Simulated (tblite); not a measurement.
**CH7BBrN (SMILES C[NH2+][BH2-]Br) at GFN2-xTB**

Aim: the vertical singlet–triplet gap of CH7BBrN at GFN2-xTB, from 2 runs. The job is set up through a Python script.

Program for the calculation: tblite 0.8.0.

6 further runs of the same task are left out: 6 set aside as unsound or not needed.

## Step 1: The molecule

The species is CH7BBrN (11 atoms), meant as a singlet with charge 0. As SMILES, `C[NH2+][BH2-]Br`. The coordinates come from a GFN2-xTB relaxation. This is one conformer, not always the lowest.

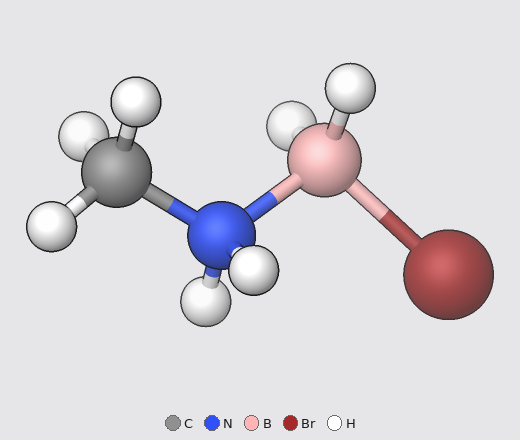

The structure, seen from a chosen angle (carbon grey, nitrogen blue, boron pink, bromine red, hydrogen white).

## Step 2: The charge distribution at GFN2-xTB

molecule.sdf

```

     RDKit          3D

 11 10  0  0  0  0  0  0  0  0999 V2000
   -0.0839    1.3600    0.0958 C   0  0  0  0  0  0  0  0  0  0  0  0
   -0.4147    0.0102   -0.3614 N   0  0  0  0  0  0  0  0  0  0  0  0
    0.4958   -1.1847    0.2859 B   0  0  0  0  0  0  0  0  0  0  0  0
   -0.2544   -2.8176   -0.5749 Br  0  0  0  0  0  0  0  0  0  0  0  0
   -0.1888    1.4044    1.1778 H   0  0  0  0  0  0  0  0  0  0  0  0
   -0.7295    2.1114   -0.3606 H   0  0  0  0  0  0  0  0  0  0  0  0
    0.9532    1.5767   -0.1532 H   0  0  0  0  0  0  0  0  0  0  0  0
   -0.3149   -0.0592   -1.3750 H   0  0  0  0  0  0  0  0  0  0  0  0
   -1.3872   -0.2128   -0.1458 H   0  0  0  0  0  0  0  0  0  0  0  0
    1.6197   -1.0001   -0.0454 H   0  0  0  0  0  0  0  0  0  0  0  0
    0.3047   -1.1883    1.4566 H   0  0  0  0  0  0  0  0  0  0  0  0
  2  1  1  0
  3  2  1  0
  4  3  1  0
  5  1  1  0
  6  1  1  0
  7  1  1  0
  8  2  1  0
  9  2  1  0
 10  3  1  0
 11  3  1  0
M  CHG  2   2   1   3  -1
M  END
$$$$
```

script.py

```python
"""GFN2-xTB single point with population analysis"""
import json
import numpy as np
from tblite.interface import Calculator
from rdkit import Chem

mol = Chem.MolFromMolFile("molecule.sdf", removeHs=False, sanitize=False)
symbols = [a.GetSymbol() for a in mol.GetAtoms()]
numbers = np.array([a.GetAtomicNum() for a in mol.GetAtoms()])
positions = mol.GetConformer().GetPositions() / 0.529177210903

calc = Calculator("GFN2-xTB", numbers, positions, charge=0, uhf=0)
calc.add("spin-polarization", 1.0)
calc.add("bond-orders")
calc.add("molecular-multipoles")
sp = calc.singlepoint()

thr = 0.1
print(f"total energy: {sp.get('energy') * 627.5095:.8f} kcal/mol")
eps = np.atleast_2d(sp.get("orbital-energies")) * 27.211386
occ = np.atleast_2d(sp.get("orbital-occupations"))
filled = occ.sum(axis=0) if eps.shape[0] == 1 else occ[0]
homo = np.nonzero(filled > 0.5)[0].max()
print(f"HOMO {eps[0, homo]:.4f} eV")
if homo + 1 < eps.shape[1]:
    print(f"LUMO {eps[0, homo + 1]:.4f} eV, gap {eps[0, homo + 1] - eps[0, homo]:.4f} eV")
mu = sp.get("dipole") * 2.541746
print(f"dipole: {np.linalg.norm(mu):.4f} D, components " + " ".join(f"{c:.4f}" for c in mu))
q = sp.get("charges")
print("atom     charge    atomic energy/Eh")
for i, (s, e) in enumerate(zip(symbols, sp.get("energies"))):
    print(f"{s:<2}{i + 1:<3} {q[i]:9.4f} {e:14.6f}")
bo = sp.get("bond-orders")
bo = bo[..., 0] if bo.ndim == 3 else bo
print("Bond orders above {}:".format(thr))
for i in range(len(symbols)):
    for k in range(i):
        if bo[i, k] > thr:
            print(f"  {symbols[k]}{k + 1}-{symbols[i]}{i + 1}  {bo[i, k]:.3f}")
print("traceless quadrupole (xx xy yy xz yz zz, e bohr^2):", np.round(sp.get("quadrupole"), 4))
out = {k: np.asarray(sp.get(k)).tolist() for k in ("energy", "gradient", "charges", "dipole", "orbital-energies", "orbital-occupations", "bond-orders", "energies", "quadrupole")}
out.update(symbols=symbols, positions=(positions * 0.529177210903).tolist())
json.dump(out, open("results.json", "w"))
```

Started as:

```console
$ python script.py
```

Standard output:

```text
------------------------------------------------------------
  cycle        total energy    energy error   density error
------------------------------------------------------------
      1     -13.93042341867  -1.4053668E+01   1.7605365E-01
      2     -13.98374258241  -5.3319164E-02   1.1321909E-01
      3     -13.99089459448  -7.1520121E-03   3.5407134E-02
      4     -13.99460232007  -3.7077256E-03   2.4464309E-02
      5     -13.99235043375   2.2518863E-03   1.7439254E-02
      6     -13.99728487232  -4.9344386E-03   8.3791689E-03
      7     -13.99725885982   2.6012501E-05   5.9316617E-03
      8     -13.99769536059  -4.3650077E-04   9.3425360E-04
      9     -13.99770243912  -7.0785298E-06   3.6251977E-04
     10     -13.99770265540  -2.1628517E-07   2.1659665E-04
     11     -13.99770271734  -6.1936190E-08   1.0628424E-04
     12     -13.99770277494  -5.7603618E-08   6.1264258E-05
     13     -13.99770282529  -5.0350447E-08   7.4428254E-06
------------------------------------------------------------

 total:                                   0.004 sec
total energy: -8783.69150105 kcal/mol
HOMO -9.8448 eV
LUMO -1.9019 eV, gap 7.9429 eV
dipole: 8.6464 D, components -0.9828 8.5877 0.2157
atom     charge    atomic energy/Eh
C 1     -0.0582      -2.187516
N 2     -0.1437      -2.953707
B 3      0.2723      -1.237952
Br4     -0.4039      -4.256743
H 5      0.0787      -0.476087
H 6      0.0591      -0.482428
H 7      0.0785      -0.476178
H 8      0.2075      -0.436814
H 9      0.2075      -0.436795
H 10    -0.1488      -0.526724
H 11    -0.1489      -0.526757
Bond orders above 0.1:
  C1-B3  0.981
  C1-Br4  0.981
  N2-H6  0.969
traceless quadrupole (xx xy yy xz yz zz, e bohr^2): [  9.3263 -10.0079 -17.3683  -3.665  -16.0797   8.0421]
```

Run time: 0.14 s. Hardware: 1 thread of Intel Xeon 6975P-C (Granite Rapids), shared host.

Atomic charges (e):

```csv
atom,Mulliken
C1,-0.058
N2,-0.144
B3,+0.272
Br4,-0.404
H5,+0.079
H6,+0.059
H7,+0.078
H8,+0.207
H9,+0.208
H10,-0.149
H11,-0.149
```

## Step 3: The triplet

molecule.sdf is that of step 2.

calc.py

```python
import json
import numpy as np
from tblite.interface import Calculator
from rdkit import Chem

mol = Chem.MolFromMolFile("molecule.sdf", removeHs=False, sanitize=False)
symbols = [a.GetSymbol() for a in mol.GetAtoms()]
numbers = np.array([a.GetAtomicNum() for a in mol.GetAtoms()])
positions = mol.GetConformer().GetPositions() / 0.52917721

tb = Calculator("GFN2-xTB", numbers, positions, charge=0, uhf=2)
tb.add("spin-polarization", 1.0)
tb.add("bond-orders")
tb.add("molecular-multipoles")
wfn = tb.singlepoint()

thr = 0.2
print(f"E(total): {wfn.get('energy') * 27.211386:.8f} eV")
eps = np.atleast_2d(wfn.get("orbital-energies")) * 27.211386
occ = np.atleast_2d(wfn.get("orbital-occupations"))
filled = occ.sum(axis=0) if eps.shape[0] == 1 else occ[0]
homo = np.nonzero(filled > 0.5)[0].max()
print(f"HOMO {eps[0, homo]:.4f} eV")
if homo + 1 < eps.shape[1]:
    print(f"LUMO {eps[0, homo + 1]:.4f} eV, gap {eps[0, homo + 1] - eps[0, homo]:.4f} eV")
mu = wfn.get("dipole") * 2.541746
print(f"dipole: {np.linalg.norm(mu):.4f} D, components " + " ".join(f"{c:.4f}" for c in mu))
q = wfn.get("charges")
print("atom     charge    atomic energy/Eh")
for i, (s, e) in enumerate(zip(symbols, wfn.get("energies"))):
    print(f"{s:<2}{i + 1:<3} {q[i]:9.4f} {e:14.6f}")
bo = wfn.get("bond-orders")
bo = bo[..., 0] if bo.ndim == 3 else bo
print("Bond orders above {}:".format(thr))
for i in range(len(symbols)):
    for k in range(i):
        if bo[i, k] > thr:
            print(f"  {symbols[k]}{k + 1}-{symbols[i]}{i + 1}  {bo[i, k]:.3f}")
print("traceless quadrupole (xx xy yy xz yz zz, e bohr^2):", np.round(wfn.get("quadrupole"), 4))
out = {k: np.asarray(wfn.get(k)).tolist() for k in ("energy", "gradient", "charges", "dipole", "orbital-energies", "orbital-occupations", "bond-orders", "energies", "quadrupole")}
out.update(symbols=symbols, positions=(positions * 0.529177210903).tolist())
json.dump(out, open("results.json", "w"))
```

Started as:

```console
$ python calc.py
```

Standard output:

```text
------------------------------------------------------------
  cycle        total energy    energy error   density error
------------------------------------------------------------
      1     -13.58627733922  -1.3709522E+01   1.7924680E-01
      2     -13.62437252202  -3.8095183E-02   1.7495306E-01
      3     -13.69537587906  -7.1003357E-02   1.2444725E-01
      4     -13.67397677336   2.1399106E-02   2.0447295E-01
      5     -13.69953490806  -2.5558135E-02   4.5920844E-02
      6     -13.70757599165  -8.0410836E-03   2.3535917E-02
      7     -13.70360956410   3.9664276E-03   7.4299515E-02
      8     -13.70844818358  -4.8386195E-03   1.7959970E-02
      9     -13.70871411031  -2.6592673E-04   1.0021662E-02
     10     -13.70876756157  -5.3451255E-05   4.7989811E-03
     11     -13.70879721470  -2.9653126E-05   1.8928265E-03
     12     -13.70879786948  -6.5478387E-07   6.4676103E-04
     13     -13.70880103207  -3.1625934E-06   5.3363110E-04
     14     -13.70880101894   1.3137413E-08   3.4705567E-04
     15     -13.70880109304  -7.4107813E-08   1.6635080E-04
     16     -13.70880110704  -1.4001818E-08   4.3519786E-05
     17     -13.70880110834  -1.2995276E-09   2.6125682E-05
     18     -13.70880110850  -1.5663559E-10   2.0289082E-05
     19     -13.70880110865  -1.4719959E-10   5.6921696E-06
------------------------------------------------------------

 total:                                   0.006 sec
E(total): -373.03547856 eV
HOMO -2.3238 eV
LUMO -1.3996 eV, gap 0.9242 eV
dipole: 8.2174 D, components -0.7437 8.1751 0.3733
atom     charge    atomic energy/Eh
C 1     -0.0515      -2.183043
N 2     -0.1432      -2.947803
B 3      0.1638      -1.168286
Br4     -0.2832      -4.045170
H 5      0.0704      -0.479758
H 6      0.0460      -0.487198
H 7      0.0701      -0.479879
H 8      0.1862      -0.444699
H 9      0.1863      -0.444679
H 10    -0.1223      -0.514115
H 11    -0.1225      -0.514171
Bond orders above 0.2:
  C1-B3  0.982
  C1-Br4  0.982
  N2-H6  0.867
traceless quadrupole (xx xy yy xz yz zz, e bohr^2): [  9.8811 -10.5326 -18.536   -4.5959 -16.9451   8.6549]
```

Run time: 0.14 s. Hardware: 1 thread of Intel Xeon 6975P-C (Granite Rapids), shared host.

Atomic charges (e):

```csv
atom,Mulliken
C1,-0.052
N2,-0.143
B3,+0.164
Br4,-0.283
H5,+0.070
H6,+0.046
H7,+0.070
H8,+0.186
H9,+0.186
H10,-0.122
H11,-0.122
```

## Step 4: What came out

Level: GFN2-xTB.

| quantity | value |
| --- | --- |
| singlet: total energy | -13.99770 Eh |
| singlet: dipole moment | 8.65 D |
| singlet: HOMO energy | -9.84 eV |
| singlet: LUMO energy | -1.90 eV |
| singlet: HOMO–LUMO gap | 7.94 eV |
| singlet: largest force on an atom | 0.024 eV/Å |
| triplet: total energy | -13.70880 Eh |
| triplet: dipole moment | 8.22 D |
| triplet: HOMO energy (as the program lists it) | -2.32 eV |
| triplet: LUMO energy (as the program lists it) | -1.40 eV |
| triplet: largest force on an atom | 5.248 eV/Å |
| vertical energy of the triplet above the singlet | 7.861 eV |

In words: At this shape the triplet lies 7.86 eV (759 kJ/mol) above the singlet. Mulliken charges (triplet) run from -0.28 on Br4 to +0.19 on H9.
